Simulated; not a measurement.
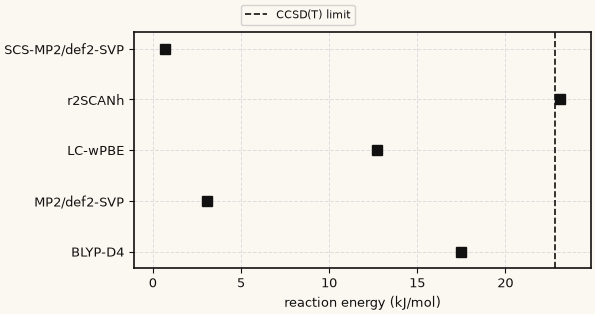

Electronic reaction energy of HfBrClF₂ ([F][Hf]([F])([Cl])[Br]) + H₂O (O) → HfHOBrF₂ ([OH][Hf]([F])([F])[Br]) + HCl (Cl) (SMILES in brackets) at several levels (functionals in def2-TZVPP unless a basis is named), isolated molecules at PBE0-D4 triple-zeta geometries, minima by their frequencies, no zero-point or thermal terms. The line is frozen-core CCSD(T) at the basis limit (MP2 extrapolated from triple and quadruple zeta, plus CCSD(T) less MP2 in a smaller set). No dispersion term is added to r2SCANh and LC-wPBE. The distance of SCS-MP2/def2-SVP and MP2/def2-SVP to the limit includes basis error. Core potentials past Kr.

### Which level comes closest to the line (CCSD(T) limit), and which misses most?

Closest r2SCANh (23.1 kJ/mol), against 22.8 kJ/mol; farthest SCS-MP2/def2-SVP (0.7 kJ/mol).

### Give the values.

```csv
level,kJ/mol,less CCSD(T) limit
SCS-MP2/def2-SVP,0.7,−22.1
r2SCANh,23.1,0.3
LC-wPBE,12.7,−10.0
MP2/def2-SVP,3.1,−19.7
BLYP-D4,17.5,−5.3
CCSD(T) limit,22.8,0.0
```

Known limits of this run: no scalar relativity up to krypton; outer-core shells are correlated without core-valence functions, which makes the correlated values less sure; spin-orbit coupling is left out, and with Hf it can shift these values.
